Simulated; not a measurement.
Run report: Si₃H₁₀O, molecular dynamics (part 1 of 5)

Si₃H₁₀O, computed with RKS PBE/def2-SVP.

It belongs to a series of runs on one base structure; here: dynamics from the highest image of the converged band.

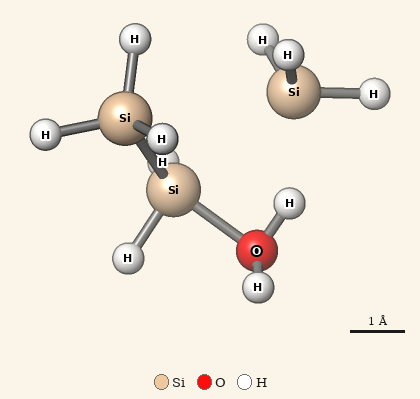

The structure as given in the input (ball-and-stick view, seen at a tilt). Bond lengths as drawn: H–O 0.99 to 1.08 Å, H–Si 1.50 to 1.53 Å, O–Si 1.92 Å and Si–Si 2.36 Å.

### Summary

- outcome: finished
- mean temperature over the second half: 1165 K
- trajectory: 200 steps, 100 fs
- ensemble: nve
- temperature in the input: 300.0 K
- time step: 0.5 fs
- potential energy (last step): −25818.0674 eV
- mean-field energy (last step): −25818.0674 eV
- largest force (length of the vector) (last step): 2.493 eV/Å
- hardware: 2 threads of AMD EPYC (Zen 4), 24 GiB of memory available, shared host
- wall time: 5 min (CPU time 9.6 min)
- peak memory: 0.19 GiB

### Remarks

So short a trajectory is not equilibrated.

### Input file
```yaml
crystal:
  periodic: [false, false, false]
  atoms:
    - { symbol: Si, position_ang: [-0.94169, -0.620872, 0.48899] }
    - { symbol: O, position_ang: [-0.211558, -2.111981, -0.46675] }
    - { symbol: H, position_ang: [-2.22175, -0.197633, -0.164638] }
    - { symbol: H, position_ang: [-1.35012, -1.613687, 1.573368] }
    - { symbol: Si, position_ang: [0.216578, 1.028619, 1.713985] }
    - { symbol: H, position_ang: [0.302454, -1.413086, -1.112957] }
    - { symbol: Si, position_ang: [0.462775, 0.551139, -1.741482] }
    - { symbol: H, position_ang: [0.382748, -2.712582, 0.042207] }
    - { symbol: H, position_ang: [0.173103, 2.368992, 1.03734] }
    - { symbol: H, position_ang: [-0.377055, 1.144232, 3.097652] }
    - { symbol: H, position_ang: [1.649114, 0.584469, 1.857131] }
    - { symbol: H, position_ang: [0.92322, 0.094814, -3.118507] }
    - { symbol: H, position_ang: [-0.637912, 1.552726, -2.01388] }
    - { symbol: H, position_ang: [1.630093, 1.344848, -1.19246] }
basis:
  gaussian: { orbitals: def2-SVP }
hamiltonian:
  xc: pbe
md:
  timestep: 0.5
  n_steps: 200
  ensemble: nve
  temperature: 300.0
  initial_velocities: maxwell_boltzmann
  seed: 7325
```

Run as:
```bash
dft run input.yaml --threads 2 --pin off --max-ram 3072MiB --backend cpu --events-out ev --progress --plain --runs-dir out
```

### The program's output
```
Engine: dft, x86_64-unknown-linux-gnu
Functional definition: PBE
  parameter kappa = 0.804
  parameter beta = 0.06672455060314922
  exchange = pbe_x(kappa = kappa, mu = beta*pi^2/3)
  correlation = pbe_c(beta = beta)
1311 factors; their error is unknown
mean field evaluation 1: about -25812.5406 eV, gradient 4.4e1 eV
mean field evaluation 2: about -25802.8230 eV, gradient 8.6e1 eV
mean field evaluation 4: about -25816.7015 eV, gradient 3.8e0 eV
mean field evaluation 8: about -25816.7599 eV, gradient 9.0e-2 eV
mean field evaluation 16: about -25816.6563 eV, gradient 5.7e-5 eV
mean field -25816.65628115 eV, -948.7446191743 hartree, gradient 5.7e-5 eV, S^2 0.000000; 0 other end points of the search recorded, 0 dependent functions left out
the calculation of the forces begins
reference -25816.65632398 eV, -948.7446207480 hartree; 30, 30 occupied and 88, 88 virtual orbitals, 1311 factors
md step     0: t =     0.00 fs  T =   300.0 K  F+E_penalty+E_count = -25816.65628115 eV  E_kin = 0.465336 eV  conserved = -25816.19094516 eV  (26 SCF iters)
these checks for a lower state are left out or cut short: starts, cluster_reference, orbital_swaps, neighbouring_geometries, increment
1311 factors; their error is unknown
mean field -25816.65180583 eV, -948.7444547092 hartree, gradient 8.8e-6 eV, S^2 0.000000; 0 other end points of the search recorded, 0 dependent functions left out
the calculation of the forces begins
reference -25816.65184869 eV, -948.7444562843 hartree; 30, 30 occupied and 88, 88 virtual orbitals, 1311 factors
md step     1: t =     0.50 fs  T =   297.1 K  F+E_penalty+E_count = -25816.65180583 eV  E_kin = 0.460883 eV  conserved = -25816.19092300 eV  (31 SCF iters)
[... from here on the SCF iterations and repeated set-up lines of each step are left out, up to the last step ...]
md step     2: t =     1.00 fs  T =   289.2 K  F+E_penalty+E_count = -25816.63950881 eV  E_kin = 0.448659 eV  conserved = -25816.19085027 eV  (31 SCF iters)
md step     3: t =     1.50 fs  T =   277.1 K  F+E_penalty+E_count = -25816.62056604 eV  E_kin = 0.429828 eV  conserved = -25816.19073755 eV  (31 SCF iters)
md step     4: t =     2.00 fs  T =   261.9 K  F+E_penalty+E_count = -25816.59678143 eV  E_kin = 0.406180 eV  conserved = -25816.19060164 eV  (31 SCF iters)
md step     5: t =     2.50 fs  T =   244.9 K  F+E_penalty+E_count = -25816.57031860 eV  E_kin = 0.379855 eV  conserved = -25816.19046316 eV  (31 SCF iters)
md step     6: t =     3.00 fs  T =   227.6 K  F+E_penalty+E_count = -25816.54338084 eV  E_kin = 0.353039 eV  conserved = -25816.19034216 eV  (31 SCF iters)
md step     7: t =     3.50 fs  T =   211.2 K  F+E_penalty+E_count = -25816.51789843 eV  E_kin = 0.327644 eV  conserved = -25816.19025430 eV  (30 SCF iters)
md step     8: t =     4.00 fs  T =   196.7 K  F+E_penalty+E_count = -25816.49527929 eV  E_kin = 0.305071 eV  conserved = -25816.19020847 eV  (31 SCF iters)
md step     9: t =     4.50 fs  T =   184.4 K  F+E_penalty+E_count = -25816.47626480 eV  E_kin = 0.286059 eV  conserved = -25816.19020576 eV  (31 SCF iters)
md step    10: t =     5.00 fs  T =   174.5 K  F+E_penalty+E_count = -25816.46090923 eV  E_kin = 0.270669 eV  conserved = -25816.19023997 eV  (31 SCF iters)
md step    11: t =     5.50 fs  T =   166.6 K  F+E_penalty+E_count = -25816.44867400 eV  E_kin = 0.258374 eV  conserved = -25816.19029964 eV  (31 SCF iters)
md step    12: t =     6.00 fs  T =   160.0 K  F+E_penalty+E_count = -25816.43860486 eV  E_kin = 0.248234 eV  conserved = -25816.19037087 eV  (31 SCF iters)
md step    13: t =     6.50 fs  T =   154.2 K  F+E_penalty+E_count = -25816.42954985 eV  E_kin = 0.239110 eV  conserved = -25816.19044028 eV  (31 SCF iters)
md step    14: t =     7.00 fs  T =   148.2 K  F+E_penalty+E_count = -25816.42037673 eV  E_kin = 0.229881 eV  conserved = -25816.19049572 eV  (31 SCF iters)
md step    15: t =     7.50 fs  T =   141.6 K  F+E_penalty+E_count = -25816.41016621 eV  E_kin = 0.219638 eV  conserved = -25816.19052869 eV  (31 SCF iters)
md step    16: t =     8.00 fs  T =   134.0 K  F+E_penalty+E_count = -25816.39835919 eV  E_kin = 0.207827 eV  conserved = -25816.19053219 eV  (28 SCF iters)
md step    17: t =     8.50 fs  T =   125.3 K  F+E_penalty+E_count = -25816.38485984 eV  E_kin = 0.194356 eV  conserved = -25816.19050388 eV  (31 SCF iters)
md step    18: t =     9.00 fs  T =   115.8 K  F+E_penalty+E_count = -25816.37007852 eV  E_kin = 0.179634 eV  conserved = -25816.19044453 eV  (31 SCF iters)
md step    19: t =     9.50 fs  T =   106.1 K  F+E_penalty+E_count = -25816.35491629 eV  E_kin = 0.164555 eV  conserved = -25816.19036085 eV  (31 SCF iters)
md step    20: t =    10.00 fs  T =    97.0 K  F+E_penalty+E_count = -25816.34067319 eV  E_kin = 0.150411 eV  conserved = -25816.19026240 eV  (31 SCF iters)
md step    21: t =    10.50 fs  T =    89.4 K  F+E_penalty+E_count = -25816.32889019 eV  E_kin = 0.138727 eV  conserved = -25816.19016299 eV  (31 SCF iters)
md step    22: t =    11.00 fs  T =    84.5 K  F+E_penalty+E_count = -25816.32112949 eV  E_kin = 0.131052 eV  conserved = -25816.19007786 eV  (31 SCF iters)
md step    23: t =    11.50 fs  T =    83.0 K  F+E_penalty+E_count = -25816.31872792 eV  E_kin = 0.128706 eV  conserved = -25816.19002186 eV  (31 SCF iters)
md step    24: t =    12.00 fs  T =    85.5 K  F+E_penalty+E_count = -25816.32256455 eV  E_kin = 0.132559 eV  conserved = -25816.19000544 eV  (31 SCF iters)
md step    25: t =    12.50 fs  T =    92.1 K  F+E_penalty+E_count = -25816.33289424 eV  E_kin = 0.142861 eV  conserved = -25816.19003289 eV  (31 SCF iters)
md step    26: t =    13.00 fs  T =   102.6 K  F+E_penalty+E_count = -25816.34928224 eV  E_kin = 0.159181 eV  conserved = -25816.19010075 eV  (31 SCF iters)
md step    27: t =    13.50 fs  T =   116.3 K  F+E_penalty+E_count = -25816.37065781 eV  E_kin = 0.180459 eV  conserved = -25816.19019899 eV  (31 SCF iters)
md step    28: t =    14.00 fs  T =   132.3 K  F+E_penalty+E_count = -25816.39547510 eV  E_kin = 0.205162 eV  conserved = -25816.19031283 eV  (31 SCF iters)
md step    29: t =    14.50 fs  T =   149.3 K  F+E_penalty+E_count = -25816.42194837 eV  E_kin = 0.231524 eV  conserved = -25816.19042446 eV  (31 SCF iters)
md step    30: t =    15.00 fs  T =   166.2 K  F+E_penalty+E_count = -25816.44832257 eV  E_kin = 0.257804 eV  conserved = -25816.19051859 eV  (31 SCF iters)
md step    31: t =    15.50 fs  T =   182.2 K  F+E_penalty+E_count = -25816.47312474 eV  E_kin = 0.282542 eV  conserved = -25816.19058233 eV  (31 SCF iters)
md step    32: t =    16.00 fs  T =   196.5 K  F+E_penalty+E_count = -25816.49536768 eV  E_kin = 0.304760 eV  conserved = -25816.19060814 eV  (31 SCF iters)
md step    33: t =    16.50 fs  T =   208.9 K  F+E_penalty+E_count = -25816.51467269 eV  E_kin = 0.324080 eV  conserved = -25816.19059274 eV  (30 SCF iters)
md step    34: t =    17.00 fs  T =   219.7 K  F+E_penalty+E_count = -25816.53130499 eV  E_kin = 0.340764 eV  conserved = -25816.19054139 eV  (30 SCF iters)
md step    35: t =    17.50 fs  T =   229.3 K  F+E_penalty+E_count = -25816.54610503 eV  E_kin = 0.355640 eV  conserved = -25816.19046464 eV  (28 SCF iters)
md step    36: t =    18.00 fs  T =   238.5 K  F+E_penalty+E_count = -25816.56033084 eV  E_kin = 0.369954 eV  conserved = -25816.19037685 eV  (30 SCF iters)
md step    37: t =    18.50 fs  T =   248.3 K  F+E_penalty+E_count = -25816.57542772 eV  E_kin = 0.385129 eV  conserved = -25816.19029830 eV  (30 SCF iters)
md step    38: t =    19.00 fs  T =   259.5 K  F+E_penalty+E_count = -25816.59273578 eV  E_kin = 0.402488 eV  conserved = -25816.19024755 eV  (30 SCF iters)
md step    39: t =    19.50 fs  T =   272.7 K  F+E_penalty+E_count = -25816.61318868 eV  E_kin = 0.422943 eV  conserved = -25816.19024544 eV  (30 SCF iters)
md step    40: t =    20.00 fs  T =   288.0 K  F+E_penalty+E_count = -25816.63701752 eV  E_kin = 0.446709 eV  conserved = -25816.19030812 eV  (30 SCF iters)
md step    41: t =    20.50 fs  T =   305.0 K  F+E_penalty+E_count = -25816.66351702 eV  E_kin = 0.473071 eV  conserved = -25816.19044582 eV  (28 SCF iters)
md step    42: t =    21.00 fs  T =   322.5 K  F+E_penalty+E_count = -25816.69091235 eV  E_kin = 0.500254 eV  conserved = -25816.19065858 eV  (28 SCF iters)
md step    43: t =    21.50 fs  T =   338.8 K  F+E_penalty+E_count = -25816.71638929 eV  E_kin = 0.525459 eV  conserved = -25816.19093014 eV  (28 SCF iters)
md step    44: t =    22.00 fs  T =   351.5 K  F+E_penalty+E_count = -25816.73637288 eV  E_kin = 0.545151 eV  conserved = -25816.19122194 eV  (28 SCF iters)
md step    45: t =    22.50 fs  T =   358.2 K  F+E_penalty+E_count = -25816.74714257 eV  E_kin = 0.555675 eV  conserved = -25816.19146747 eV  (29 SCF iters)
md step    46: t =    23.00 fs  T =   357.3 K  F+E_penalty+E_count = -25816.74583670 eV  E_kin = 0.554255 eV  conserved = -25816.19158158 eV  (29 SCF iters)
md step    47: t =    23.50 fs  T =   348.3 K  F+E_penalty+E_count = -25816.73172484 eV  E_kin = 0.540247 eV  conserved = -25816.19147780 eV  (28 SCF iters)
md step    48: t =    24.00 fs  T =   332.8 K  F+E_penalty+E_count = -25816.70739929 eV  E_kin = 0.516281 eV  conserved = -25816.19111791 eV  (29 SCF iters)
md step    49: t =    24.50 fs  T =   315.0 K  F+E_penalty+E_count = -25816.67921404 eV  E_kin = 0.488653 eV  conserved = -25816.19056100 eV  (29 SCF iters)
md step    50: t =    25.00 fs  T =   300.6 K  F+E_penalty+E_count = -25816.65627840 eV  E_kin = 0.466303 eV  conserved = -25816.18997576 eV  (29 SCF iters)
md step    51: t =    25.50 fs  T =   295.4 K  F+E_penalty+E_count = -25816.64784389 eV  E_kin = 0.458256 eV  conserved = -25816.18958795 eV  (29 SCF iters)
md step    52: t =    26.00 fs  T =   303.2 K  F+E_penalty+E_count = -25816.65992976 eV  E_kin = 0.470363 eV  conserved = -25816.18956671 eV  (28 SCF iters)
md step    53: t =    26.50 fs  T =   324.2 K  F+E_penalty+E_count = -25816.69285995 eV  E_kin = 0.502939 eV  conserved = -25816.18992061 eV  (28 SCF iters)
md step    54: t =    27.00 fs  T =   355.0 K  F+E_penalty+E_count = -25816.74115600 eV  E_kin = 0.550660 eV  conserved = -25816.19049562 eV  (28 SCF iters)
md step    55: t =    27.50 fs  T =   389.9 K  F+E_penalty+E_count = -25816.79584263 eV  E_kin = 0.604776 eV  conserved = -25816.19106633 eV  (27 SCF iters)
md step    56: t =    28.00 fs  T =   423.2 K  F+E_penalty+E_count = -25816.84783172 eV  E_kin = 0.656375 eV  conserved = -25816.19145634 eV  (28 SCF iters)
md step    57: t =    28.50 fs  T =   450.7 K  F+E_penalty+E_count = -25816.89067410 eV  E_kin = 0.699080 eV  conserved = -25816.19159399 eV  (28 SCF iters)
md step    58: t =    29.00 fs  T =   470.8 K  F+E_penalty+E_count = -25816.92175917 eV  E_kin = 0.730254 eV  conserved = -25816.19150530 eV  (29 SCF iters)
md step    59: t =    29.50 fs  T =   484.0 K  F+E_penalty+E_count = -25816.94203985 eV  E_kin = 0.750774 eV  conserved = -25816.19126571 eV  (28 SCF iters)
md step    60: t =    30.00 fs  T =   492.5 K  F+E_penalty+E_count = -25816.95494628 eV  E_kin = 0.763989 eV  conserved = -25816.19095762 eV  (28 SCF iters)
md step    61: t =    30.50 fs  T =   499.3 K  F+E_penalty+E_count = -25816.96513193 eV  E_kin = 0.774485 eV  conserved = -25816.19064661 eV  (28 SCF iters)
md step    62: t =    31.00 fs  T =   507.4 K  F+E_penalty+E_count = -25816.97742527 eV  E_kin = 0.787048 eV  conserved = -25816.19037701 eV  (28 SCF iters)
md step    63: t =    31.50 fs  T =   519.6 K  F+E_penalty+E_count = -25816.99608825 eV  E_kin = 0.805909 eV  conserved = -25816.19017886 eV  (28 SCF iters)
md step    64: t =    32.00 fs  T =   537.8 K  F+E_penalty+E_count = -25817.02431975 eV  E_kin = 0.834252 eV  conserved = -25816.19006728 eV  (28 SCF iters)
md step    65: t =    32.50 fs  T =   563.4 K  F+E_penalty+E_count = -25817.06393926 eV  E_kin = 0.873882 eV  conserved = -25816.19005691 eV  (28 SCF iters)
md step    66: t =    33.00 fs  T =   596.3 K  F+E_penalty+E_count = -25817.11515356 eV  E_kin = 0.924996 eV  conserved = -25816.19015778 eV  (28 SCF iters)
md step    67: t =    33.50 fs  T =   635.7 K  F+E_penalty+E_count = -25817.17641294 eV  E_kin = 0.986043 eV  conserved = -25816.19037023 eV  (29 SCF iters)
md step    68: t =    34.00 fs  T =   679.3 K  F+E_penalty+E_count = -25817.24440443 eV  E_kin = 1.053721 eV  conserved = -25816.19068391 eV  (28 SCF iters)
md step    69: t =    34.50 fs  T =   724.1 K  F+E_penalty+E_count = -25817.31425484 eV  E_kin = 1.123188 eV  conserved = -25816.19106694 eV  (28 SCF iters)
md step    70: t =    35.00 fs  T =   766.3 K  F+E_penalty+E_count = -25817.38006610 eV  E_kin = 1.188605 eV  conserved = -25816.19146061 eV  (28 SCF iters)
md step    71: t =    35.50 fs  T =   802.1 K  F+E_penalty+E_count = -25817.43586059 eV  E_kin = 1.244080 eV  conserved = -25816.19178050 eV  (28 SCF iters)
md step    72: t =    36.00 fs  T =   828.4 K  F+E_penalty+E_count = -25817.47690938 eV  E_kin = 1.284981 eV  conserved = -25816.19192799 eV  (28 SCF iters)
md step    73: t =    36.50 fs  T =   844.2 K  F+E_penalty+E_count = -25817.50122161 eV  E_kin = 1.309398 eV  conserved = -25816.19182340 eV  (28 SCF iters)
md step    74: t =    37.00 fs  T =   850.5 K  F+E_penalty+E_count = -25817.51069362 eV  E_kin = 1.319240 eV  conserved = -25816.19145399 eV  (28 SCF iters)
md step    75: t =    37.50 fs  T =   851.2 K  F+E_penalty+E_count = -25817.51122391 eV  E_kin = 1.320315 eV  conserved = -25816.19090857 eV  (26 SCF iters)
md step    76: t =    38.00 fs  T =   851.6 K  F+E_penalty+E_count = -25817.51127358 eV  E_kin = 1.320898 eV  conserved = -25816.19037520 eV  (28 SCF iters)
md step    77: t =    38.50 fs  T =   856.8 K  F+E_penalty+E_count = -25817.51899494 eV  E_kin = 1.328925 eV  conserved = -25816.19006959 eV  (28 SCF iters)
md step    78: t =    39.00 fs  T =   869.6 K  F+E_penalty+E_count = -25817.53901914 eV  E_kin = 1.348898 eV  conserved = -25816.19012081 eV  (28 SCF iters)
md step    79: t =    39.50 fs  T =   889.7 K  F+E_penalty+E_count = -25817.57053695 eV  E_kin = 1.380040 eV  conserved = -25816.19049717 eV  (28 SCF iters)
md step    80: t =    40.00 fs  T =   913.4 K  F+E_penalty+E_count = -25817.60775169 eV  E_kin = 1.416724 eV  conserved = -25816.19102747 eV  (29 SCF iters)
md step    81: t =    40.50 fs  T =   935.4 K  F+E_penalty+E_count = -25817.64241179 eV  E_kin = 1.450913 eV  conserved = -25816.19149879 eV  (28 SCF iters)
md step    82: t =    41.00 fs  T =   951.1 K  F+E_penalty+E_count = -25817.66699836 eV  E_kin = 1.475236 eV  conserved = -25816.19176191 eV  (28 SCF iters)
md step    83: t =    41.50 fs  T =   957.5 K  F+E_penalty+E_count = -25817.67704374 eV  E_kin = 1.485272 eV  conserved = -25816.19177171 eV  (28 SCF iters)
md step    84: t =    42.00 fs  T =   954.4 K  F+E_penalty+E_count = -25817.67189447 eV  E_kin = 1.480318 eV  conserved = -25816.19157608 eV  (28 SCF iters)
md step    85: t =    42.50 fs  T =   943.1 K  F+E_penalty+E_count = -25817.65410383 eV  E_kin = 1.462839 eV  conserved = -25816.19126436 eV  (28 SCF iters)
md step    86: t =    43.00 fs  T =   926.6 K  F+E_penalty+E_count = -25817.62813002 eV  E_kin = 1.437205 eV  conserved = -25816.19092527 eV  (28 SCF iters)
md step    87: t =    43.50 fs  T =   908.0 K  F+E_penalty+E_count = -25817.59897038 eV  E_kin = 1.408342 eV  conserved = -25816.19062807 eV  (28 SCF iters)
md step    88: t =    44.00 fs  T =   890.1 K  F+E_penalty+E_count = -25817.57110393 eV  E_kin = 1.380696 eV  conserved = -25816.19040771 eV  (28 SCF iters)
md step    89: t =    44.50 fs  T =   875.3 K  F+E_penalty+E_count = -25817.54790597 eV  E_kin = 1.357634 eV  conserved = -25816.19027173 eV  (28 SCF iters)
md step    90: t =    45.00 fs  T =   864.7 K  F+E_penalty+E_count = -25817.53148668 eV  E_kin = 1.341278 eV  conserved = -25816.19020858 eV  (29 SCF iters)
md step    91: t =    45.50 fs  T =   859.1 K  F+E_penalty+E_count = -25817.52283827 eV  E_kin = 1.332641 eV  conserved = -25816.19019693 eV  (29 SCF iters)
md step    92: t =    46.00 fs  T =   858.7 K  F+E_penalty+E_count = -25817.52214424 eV  E_kin = 1.331930 eV  conserved = -25816.19021445 eV  (28 SCF iters)
md step    93: t =    46.50 fs  T =   863.2 K  F+E_penalty+E_count = -25817.52911025 eV  E_kin = 1.338865 eV  conserved = -25816.19024534 eV  (28 SCF iters)
md step    94: t =    47.00 fs  T =   872.2 K  F+E_penalty+E_count = -25817.54320546 eV  E_kin = 1.352920 eV  conserved = -25816.19028508 eV  (27 SCF iters)
md step    95: t =    47.50 fs  T =   885.4 K  F+E_penalty+E_count = -25817.56374752 eV  E_kin = 1.373410 eV  conserved = -25816.19033741 eV  (28 SCF iters)
md step    96: t =    48.00 fs  T =   902.2 K  F+E_penalty+E_count = -25817.58984189 eV  E_kin = 1.399427 eV  conserved = -25816.19041445 eV  (28 SCF iters)
md step    97: t =    48.50 fs  T =   921.7 K  F+E_penalty+E_count = -25817.62022144 eV  E_kin = 1.429694 eV  conserved = -25816.19052788 eV  (28 SCF iters)
md step    98: t =    49.00 fs  T =   942.8 K  F+E_penalty+E_count = -25817.65309148 eV  E_kin = 1.462409 eV  conserved = -25816.19068237 eV  (27 SCF iters)
md step    99: t =    49.50 fs  T =   964.0 K  F+E_penalty+E_count = -25817.68607830 eV  E_kin = 1.495208 eV  conserved = -25816.19087016 eV  (27 SCF iters)
md step   100: t =    50.00 fs  T =   983.4 K  F+E_penalty+E_count = -25817.71636416 eV  E_kin = 1.525294 eV  conserved = -25816.19107008 eV  (28 SCF iters)
md step   101: t =    50.50 fs  T =   999.2 K  F+E_penalty+E_count = -25817.74104826 eV  E_kin = 1.549805 eV  conserved = -25816.19124301 eV  (27 SCF iters)
md step   102: t =    51.00 fs  T =  1009.9 K  F+E_penalty+E_count = -25817.75774927 eV  E_kin = 1.566412 eV  conserved = -25816.19133762 eV  (27 SCF iters)
md step   103: t =    51.50 fs  T =  1014.8 K  F+E_penalty+E_count = -25817.76536988 eV  E_kin = 1.574066 eV  conserved = -25816.19130412 eV  (27 SCF iters)
md step   104: t =    52.00 fs  T =  1014.6 K  F+E_penalty+E_count = -25817.76482169 eV  E_kin = 1.573707 eV  conserved = -25816.19111510 eV  (28 SCF iters)
md step   105: t =    52.50 fs  T =  1011.3 K  F+E_penalty+E_count = -25817.75937583 eV  E_kin = 1.568585 eV  conserved = -25816.19079064 eV  (27 SCF iters)
md step   106: t =    53.00 fs  T =  1008.2 K  F+E_penalty+E_count = -25817.75426792 eV  E_kin = 1.563853 eV  conserved = -25816.19041532 eV  (28 SCF iters)
md step   107: t =    53.50 fs  T =  1009.1 K  F+E_penalty+E_count = -25817.75537076 eV  E_kin = 1.565253 eV  conserved = -25816.19011763 eV  (28 SCF iters)
md step   108: t =    54.00 fs  T =  1016.8 K  F+E_penalty+E_count = -25817.76723545 eV  E_kin = 1.577214 eV  conserved = -25816.19002142 eV  (27 SCF iters)
md step   109: t =    54.50 fs  T =  1032.2 K  F+E_penalty+E_count = -25817.79127359 eV  E_kin = 1.601098 eV  conserved = -25816.19017563 eV  (27 SCF iters)
```
